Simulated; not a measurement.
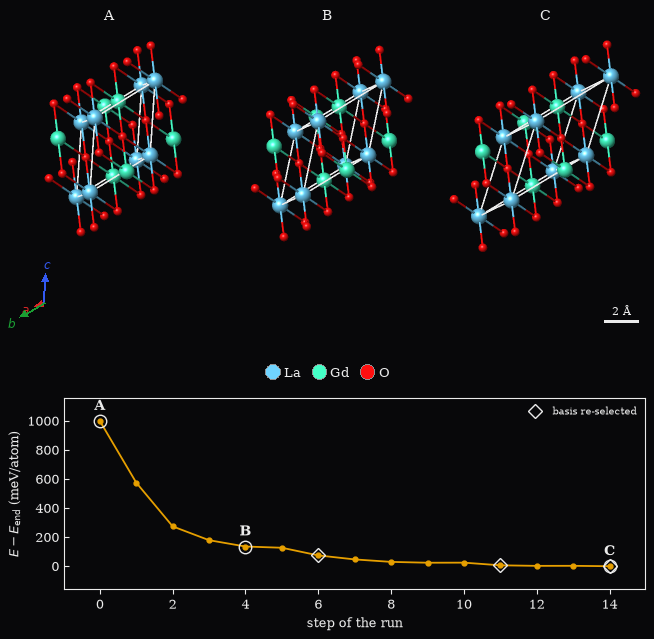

Frames of a relaxation of solid LaGdO2 (a generated structure, set up in I4/mmm) (coarse preliminary run), marked on the history of the run. A ball-and-stick model of the cell of the calculation, seen from a free direction.

Computed with DFT PBE, scalar-relativistic, plane waves, PAW. Set-up: plane-wave cutoff 420 eV; k-point mesh 4 × 4 × 4; occupations gaussian; smearing width 0.1 eV; collinear spin; cell and atoms relaxed; force threshold 0.04 eV/Å; at most 70 steps.

Question: Describe the path.

Answer: No atom moves by more than 0.005 Å relative to the cell. The drawn cell changes as follows: a = b = c 4.712 → 5.357 Å (+13.7 %), α 111.4° → 126.9°, β 111.4° → 126.9°, γ 105.6° → 78.4°; the volume changes by +18.7 %. Among the contacts that change: Gd–La 2.848 → 4.150 Å, Gd–La 3.754 → 3.387 Å, La–O 2.654 → 2.395 Å, Gd–O 2.654 → 2.395 Å. The space group stays I4/mmm (No. 139). After 11 accepted moves (14 points after the start) the energy has fallen by 999 meV per atom. All forces vanish by symmetry, so only the cell relaxes. Pressure: −6.40 GPa at the start and −0.05 GPa at the end. The SCF was repeated 3 times at an unchanged geometry on a basis and grid sized afresh for the cell, which shifted the energy by 52.7 meV per atom at most. Energy changes below include the shifts from bases selected anew. From step 0 to 4: volume −2.2 %, energy −864 meV per atom. From step 4 to 14: volume +21.3 %, energy −136 meV per atom.

```json
{"step": "0", "E − E(0), meV/atom": "0.00", "pressure, GPa": "-6.40", "volume, Å³/atom": "20.065", "note": ""}
{"step": "1", "E − E(0), meV/atom": "-424.33", "pressure, GPa": "-4.94", "volume, Å³/atom": "19.571", "note": ""}
{"step": "2", "E − E(0), meV/atom": "-725.25", "pressure, GPa": "1.83", "volume, Å³/atom": "18.623", "note": ""}
{"step": "3", "E − E(0), meV/atom": "-820.36", "pressure, GPa": "4.33", "volume, Å³/atom": "18.798", "note": ""}
{"step": "4", "E − E(0), meV/atom": "-863.87", "pressure, GPa": "1.78", "volume, Å³/atom": "19.625", "note": ""}
{"step": "5", "E − E(0), meV/atom": "-872.30", "pressure, GPa": "-0.15", "volume, Å³/atom": "20.199", "note": ""}
{"step": "6", "E − E(0), meV/atom": "-924.99", "pressure, GPa": "2.49", "volume, Å³/atom": "20.199", "note": "same geometry, new basis"}
{"step": "7", "E − E(0), meV/atom": "-952.62", "pressure, GPa": "1.86", "volume, Å³/atom": "20.952", "note": ""}
{"step": "8", "E − E(0), meV/atom": "-969.56", "pressure, GPa": "0.73", "volume, Å³/atom": "21.788", "note": ""}
{"step": "9", "E − E(0), meV/atom": "-975.39", "pressure, GPa": "0.20", "volume, Å³/atom": "22.527", "note": ""}
{"step": "10", "E − E(0), meV/atom": "-974.83", "pressure, GPa": "-0.08", "volume, Å³/atom": "22.780", "note": ""}
{"step": "11", "E − E(0), meV/atom": "-993.13", "pressure, GPa": "0.59", "volume, Å³/atom": "22.780", "note": "same geometry, new basis"}
{"step": "12", "E − E(0), meV/atom": "-996.94", "pressure, GPa": "0.26", "volume, Å³/atom": "23.466", "note": ""}
{"step": "13", "E − E(0), meV/atom": "-996.67", "pressure, GPa": "-0.10", "volume, Å³/atom": "23.811", "note": ""}
{"step": "14", "E − E(0), meV/atom": "-999.48", "pressure, GPa": "-0.05", "volume, Å³/atom": "23.811", "note": "same geometry, new basis"}
```

Limits of the set-up: without a dispersion correction the spacing of layers or molecules that only dispersion holds together is unreliable.

Cost: the PBE cell relaxation behind this (4 atoms in its input) needed 48 s of wall time on one thread of Intel Xeon 6975P-C (Granite Rapids), with a peak memory of 0.49 GiB. The command was `dft run input.yaml --threads 1 --pin off --max-ram 2560MiB --backend cpu --events-out ev --progress --plain --runs-dir out`. The host was shared with other jobs. The program was a development build.
